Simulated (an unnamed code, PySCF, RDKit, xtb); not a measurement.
# Solving SiH4O, step by step, part 2 of 2

Task: start from the formula SiH4O, draw up candidate structures, narrow them down in stages, and characterise the one that lies lowest at 298.15 K.

xtb, the unnamed code and PySCF; isolated molecules. The steps go on from the part before.

**13. Electronic excitations (TD-PBE0/def2-SVPD)**

An in-house driver calls PySCF's response routines at TD-PBE0/def2-SVPD; it has no typed input.

What it wrote:

```text
coarse grid: 5192 points
cycle   1  E = -366.6680325630  dE = -7.010e-02  |g| = 6.347e-01  |ddm| = 2.265e+00
cycle   2  E = -366.5027225237  dE =  1.653e-01  |g| = 1.106e+00  |ddm| = 1.305e+00
cycle   3  E = -366.7451964354  dE = -2.425e-01  |g| = 4.302e-02  |ddm| = 8.348e-01
cycle   4  E = -366.7456524662  dE = -4.560e-04  |g| = 8.322e-03  |ddm| = 7.523e-02
cycle   5  E = -366.7456691366  dE = -1.667e-05  |g| = 1.005e-03  |ddm| = 1.064e-02
cycle   6  E = -366.7456694794  dE = -3.428e-07  |g| = 2.501e-04  |ddm| = 2.289e-03
final grid: 44624 points
cycle   7  E = -366.7964236469  dE = -5.654e-06  |g| = 3.954e-03  |ddm| = 1.553e-02
cycle   8  E = -366.7964188432  dE =  4.804e-06  |g| = 6.407e-03  |ddm| = 7.213e-03
cycle   9  E = -366.7964265550  dE = -7.712e-06  |g| = 9.196e-05  |ddm| = 4.579e-03
cycle  10  E = -366.7964265576  dE = -2.589e-09  |g| = 2.462e-05  |ddm| = 1.899e-04
cycle  11  E = -366.7964265578  dE = -2.284e-10  |g| = 3.146e-06  |ddm| = 4.333e-05
converged SCF energy = -366.7964265578

Static polarisability (au): isotropic 34.027, principal 33.406 33.771 34.903

Singlet excitations
state   eV       nm        f      main configurations
  1   6.9789    177.7   0.00287   H->L 0.99
  2   7.7374    160.2   0.01058   H-1->L 0.98
  3   8.3346    148.8   0.04322   H->L+1 0.96
  4   8.7088    142.4   0.02171   H->L+2 0.87
  5   8.8708    139.8   0.06550   H-2->L 0.58, H->L+4 0.36
  6   8.9662    138.3   0.06050   H-1->L+1 0.93
  7   9.0724    136.7   0.00584   H->L+3 0.57, H-3->L 0.37
  8   9.2024    134.7   0.00012   H->L+4 0.57, H-2->L 0.39

Triplet excitations (Tamm-Dancoff, eV): 6.5776 7.2472 7.8746
```

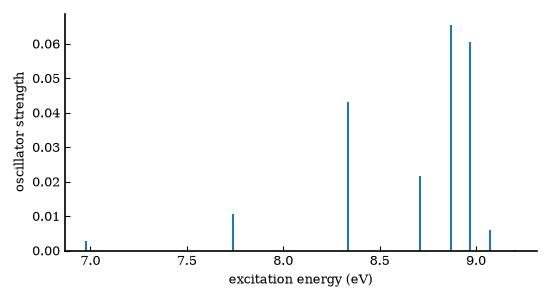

Vertical excitations as sticks.

The roots found:

```csv
excited state,energy (eV),strength
1,6.979,0.0029
2,7.737,0.0106
3,8.335,0.0432
4,8.709,0.0217
5,8.871,0.0655
6,8.966,0.0605
7,9.072,0.0058
8,9.202,0.0001
```

**14. NMR shieldings (GIAO PBE0/pcSseg-1)**

An in-house driver calls PySCF's response routines at GIAO PBE0/pcSseg-1; it has no typed input.

What it wrote:

```text
coarse grid: 5192 points
cycle   1  E = -366.8151884223  dE = -5.633e-02  |g| = 6.804e-01  |ddm| = 2.001e+00
cycle   2  E = -366.6653541331  dE =  1.498e-01  |g| = 1.114e+00  |ddm| = 1.268e+00
cycle   3  E = -366.8971209164  dE = -2.318e-01  |g| = 4.992e-02  |ddm| = 9.133e-01
cycle   4  E = -366.8976754753  dE = -5.546e-04  |g| = 8.175e-03  |ddm| = 4.908e-02
cycle   5  E = -366.8976868662  dE = -1.139e-05  |g| = 9.840e-04  |ddm| = 6.894e-03
cycle   6  E = -366.8976871434  dE = -2.772e-07  |g| = 1.367e-04  |ddm| = 1.471e-03
final grid: 44624 points
cycle   7  E = -366.9183503293  dE = -5.777e-06  |g| = 4.419e-03  |ddm| = 6.684e-03
cycle   8  E = -366.9183459001  dE =  4.429e-06  |g| = 6.656e-03  |ddm| = 6.467e-03
cycle   9  E = -366.9183534166  dE = -7.517e-06  |g| = 2.179e-04  |ddm| = 4.089e-03
cycle  10  E = -366.9183534251  dE = -8.460e-09  |g| = 3.161e-05  |ddm| = 1.731e-04
cycle  11  E = -366.9183534253  dE = -1.721e-10  |g| = 5.854e-06  |ddm| = 3.766e-05
converged SCF energy = -366.9183534253

GIAO shielding tensors (ppm)
atom      isotropic    diamagn.    paramagn.     s11        s22        s33       span
  0 O      330.394     388.338     -57.945    285.037    334.370    371.774     86.737
  1 Si     381.871     877.336    -495.465    338.692    340.557    466.363    127.671
  2 H       30.854      30.975      -0.122     22.704     26.225     43.632     20.928
  3 H       26.115      28.749      -2.634     23.289     24.550     30.506      7.216
  4 H       26.115      28.253      -2.138     23.289     24.550     30.506      7.216
  5 H       26.283      27.785      -1.502     23.576     24.750     30.524      6.948
```

Isotropic shieldings, averaged over atoms that the bond graph makes equivalent (absolute, not shifts):

```csv
atoms,shielding (ppm)
O1,330.4
Si2,381.9
H3,30.85
"H4, H5, H6",26.17
```

**15. The cation at the same geometry (PBE0/def2-TZVPD)**

input.yaml

```yaml
crystal:
  periodic: [false, false, false]
  atoms:
    - {symbol: O, position_ang: [1.300431, -0.077596, 0.716587]}
    - {symbol: Si, position_ang: [0.033441, -1.065340, 0.216267]}
    - {symbol: H, position_ang: [1.431065, 0.725840, 0.184343]}
    - {symbol: H, position_ang: [-1.299920, -0.359603, 0.267337]}
    - {symbol: H, position_ang: [0.224149, -1.575971, -1.191357]}
    - {symbol: H, position_ang: [0.020545, -2.222349, 1.167474]}
basis:
  gaussian:
    orbitals: def2-TZVPD
total_charge: 1
magnetization:
  spin_polarized: true
  initial_magnetization: 1
hamiltonian:
  xc: {name: PBE0}
```

Started as:

```bash
$ dft run input.yaml --threads 1 --pin off --max-ram 2610MiB --events-out events.jsonl --progress --plain --runs-dir runs
```

What it wrote:

```text
Warning: RAYON_NUM_THREADS=1 ignored (pool sized by the plan → 1); use --threads N
[... 2 set-up lines as earlier in the session ...]
  parameter a = 0.25
  parameter kappa = 0.804
  parameter beta = 0.06672455060314922
  exchange = (1 - a)*pbe_x(kappa = kappa, mu = beta*pi^2/3) + a*exact_x
  correlation = pbe_c(beta = beta)
684 factors; their error is unknown
mean field evaluation 1: about -9959.7416 eV, gradient 6.6e1 eV
mean field evaluation 2: about -9873.9364 eV, gradient 1.3e2 eV
mean field evaluation 4: about -9974.1502 eV, gradient 1.4e1 eV
mean field evaluation 8: about -9975.0085 eV, gradient 4.2e-2 eV
mean field evaluation 16: about -9975.0163 eV, gradient 1.4e-4 eV
mean field evaluation 32: about -9974.8393 eV, gradient 1.0e0 eV
mean field -9975.01627762 eV, -366.5750868935 hartree, gradient 3.5e-6 eV, S^2 0.763915; 2 other end points of the search recorded, 0 dependent functions left out
reference -9975.01630745 eV, -366.5750879898 hartree; 13, 12 occupied and 106, 107 virtual orbitals, 684 factors
Total energy: -9975.01630745 eV, -366.5750879898 hartree
```

Wall time 11 s (1 thread of Intel Xeon at 2.50GHz (Skylake/Cascade Lake), shared host).

Difference from the parent: 11.23 eV.

**16. The anion at the same geometry (PBE0/def2-TZVPD)**

input.yaml, as its differences from that of step 15:

```diff
@@ -10,9 +10,6 @@
 basis:
-  gaussian:
-    orbitals: def2-TZVPD
-total_charge: 1
-magnetization:
-  spin_polarized: true
-  initial_magnetization: 1
-hamiltonian:
-  xc: {name: PBE0}
+  gaussian: {orbitals: def2-TZVPD}
+total_charge: -1
+magnetization: {spin_polarized: true, initial_magnetization: 1}
+hamiltonian: {xc: pbe0}
+scf: {lower_state_search: "off"}
```

Started as:

```bash
$ dft run input.yaml --threads 1 --pin off --max-ram 2610MiB --events-out events.jsonl --progress --plain --runs-dir runs
```

What it wrote, shortened:

```text
Warning: RAYON_NUM_THREADS=1 ignored (pool sized by the plan → 1); use --threads N
[... 2 set-up lines as earlier in the session ...]
[...]
684 factors; their error is unknown
[...]
mean field -9985.35409808 eV, -366.9549947884 hartree, gradient 3.7e-6 eV, S^2 0.750726; 0 other end points of the search recorded, 0 dependent functions left out
reference -9985.35413016 eV, -366.9549959672 hartree; 14, 13 occupied and 105, 106 virtual orbitals, 684 factors
Total energy: -9985.35413016 eV, -366.9549959672 hartree
Checks for a lower state left out: stability, starts, cluster_reference, orbital_swaps, neighbouring_geometries, increment
```

Run time: 6 s. Hardware: 1 thread of Intel Xeon at 2.50GHz (Skylake/Cascade Lake), shared host.

Parent less the species with the added electron: -0.89 eV. The extra electron isn't bound at this geometry, so the number measures the basis, not the molecule.

**17. The triplet at the same geometry (PBE0/def2-TZVPD)**

input.yaml, as its differences from that of step 16:

```diff
@@ -11,5 +11,3 @@
   gaussian: {orbitals: def2-TZVPD}
-total_charge: -1
-magnetization: {spin_polarized: true, initial_magnetization: 1}
-hamiltonian: {xc: pbe0}
-scf: {lower_state_search: "off"}
+hamiltonian: {xc: {name: PBE0}}
+magnetization: {spin_polarized: true, initial_magnetization: 2}
```

Started as:

```bash
$ dft run input.yaml --threads 1 --pin off --max-ram 2610MiB --events-out events.jsonl --progress --plain --runs-dir runs
```

What it wrote, shortened:

```text
Warning: RAYON_NUM_THREADS=1 ignored (pool sized by the plan → 1); use --threads N
[... 7 set-up lines as earlier in the session ...]
684 factors; their error is unknown
mean field evaluation 1: about -9974.8188 eV, gradient 3.6e1 eV
mean field evaluation 2: about -9951.4275 eV, gradient 8.0e1 eV
mean field evaluation 4: about -9979.3277 eV, gradient 8.6e0 eV
mean field evaluation 8: about -9979.7537 eV, gradient 1.7e-1 eV
mean field evaluation 16: about -9979.7642 eV, gradient 2.5e-3 eV
mean field evaluation 32: about -9978.8767 eV, gradient 4.4e0 eV
mean field -9979.76422696 eV, -366.7495708138 hartree, gradient 3.5e-5 eV, S^2 2.010438; 4 other end points of the search recorded, 0 dependent functions left out
reference -9979.76426741 eV, -366.7495723001 hartree; 14, 12 occupied and 105, 107 virtual orbitals, 684 factors
Total energy: -9979.76426741 eV, -366.7495723001 hartree
```

Run time: 12 s. Hardware: 1 thread of Intel Xeon at 2.50GHz (Skylake/Cascade Lake), shared host.

It lies 6.48 eV above the singlet.

**18. Stability of the closed-shell solution (PBE0/def2-SVP)**

input.py

```python
from pyscf import gto, dft

mol = gto.Mole()
mol.atom = [
    ('O', (1.300431, -0.077596, 0.716587)),
    ('Si', (0.033441, -1.065340, 0.216267)),
    ('H', (1.431065, 0.725840, 0.184343)),
    ('H', (-1.299920, -0.359603, 0.267337)),
    ('H', (0.224149, -1.575971, -1.191357)),
    ('H', (0.020545, -2.222349, 1.167474)),
]
mol.verbose = 3
mol.spin = 0
mol.basis = 'def2-svp'
mol.max_memory = 1860
mol.build()

mf = dft.RKS(mol)
mf.xc = 'pbe0'
mf = mf.density_fit(auxbasis='def2-universal-jkfit')
mf.grids.level = 3
mf.max_cycle = 100
mf.kernel()
if not mf.converged:
    mf = mf.newton().run(mf.mo_coeff, mf.mo_occ)

etot = mf.e_tot
print(f'total energy: {etot:.8f} hartree')
mo_i, mo_e, stable_i, stable_e = mf.stability(internal=True, external=True, return_status=True)
print('stable: internal', stable_i, 'external', stable_e)
```

Started as:

```bash
$ OMP_NUM_THREADS=1 python input.py
```

What it wrote:

```text
converged SCF energy = -366.783100077968
total energy: -366.78310008 hartree
<class 'pyscf.df.df_jk.DFRKS'> wavefunction is stable in the internal stability analysis
<class 'pyscf.df.df_jk.DFRKS'> wavefunction is stable in the real -> complex stability analysis
<class 'pyscf.df.df_jk.DFRKS'> wavefunction is stable in the RHF/RKS -> UHF/UKS stability analysis
stable: internal True external True
```

**19. Summary of results**

What follows sums up all 2 parts.

| quantity | value |
| --- | --- |
| lowest structure found | O[SiH3], singlet, Cs |
| funnel | 11 starts, 4 minima at GFN2-xTB, 3 screening runs, 2 relaxed, 1 ranked |
| harmonic wavenumbers, lowest and highest (PBE-D3(BJ)/def2-SVP) | 227 and 3769 cm⁻¹ |
| rotational constants, same geometry | 2.499, 0.4447, 0.4359 cm⁻¹ |
| dipole moment (PBE0/def2-TZVPD) | 1.33 D |
| HOMO energy (PBE0/def2-TZVPD) | -8.77 eV |
| LUMO energy (PBE0/def2-TZVPD) | -0.39 eV |
| HOMO–LUMO gap (PBE0/def2-TZVPD) | 8.38 eV |
| lowest excitation (TD-PBE0/def2-SVPD) | 6.98 eV (f = 0.003) |
| strongest of the states computed, same level | 8.87 eV (f = 0.066) |
| lowest triplet excitation, same level, Tamm-Dancoff | 6.58 eV |
| vertical ionisation energy | 11.23 eV |
| vertical electron affinity | -0.89 eV (unbound: the value depends on the basis) |
| vertical triplet less singlet | +6.48 eV |

**Reading.** The lowest structure found is `O[SiH3]`. Only this structure reached the final ranking, so no rival was compared at the last level. The search is not exhaustive (a finite list of starts, one conformer a finalist), so a lower isomer can't be ruled out. Patterns outside the rules of the enumeration were met only by chance.
